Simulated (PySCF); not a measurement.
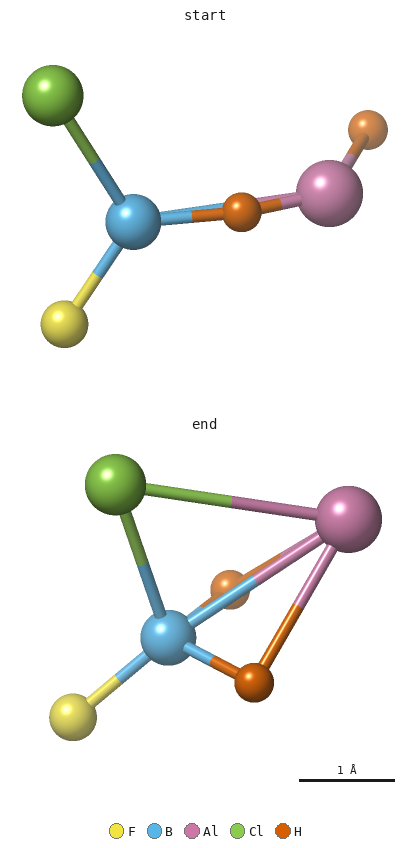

The structure of AlBH2ClF before (top) and after (bottom) a relaxation, at one scale.

Style: ball-and-stick. Shown at a tilt.

These are results of RKS PBE-D4/def2-SVP, density fitting in PySCF, not measurements. 

Question: Summarise the run.

Answer: The largest move after the best rigid fit is that of an H atom, 1.60 Å. Largest moves by element: H 1.60 Å, Al 1.00 Å, Cl 0.75 Å, B 0.59 Å, F 0.58 Å. Among the contacts that change: B–H 3.243 → 1.284 Å, Al–H 1.015 → 2.018 Å, Al–Cl 3.350 → 2.541 Å, Al–H 1.588 → 2.016 Å. Bond angles that change, for instance: Al–B–H 8.0° → 60.7°, F–B–Al 127.2° → 172.7°, Al–B–Cl 117.4° → 72.6°. Over 49 geometry steps the energy falls by 200.1 kcal/mol.

Time and hardware: the PySCF run behind this (6 atoms in its input) took 1.9 min on 2 threads of AMD EPYC 9B45. The host was shared with other jobs, which can slow a run.
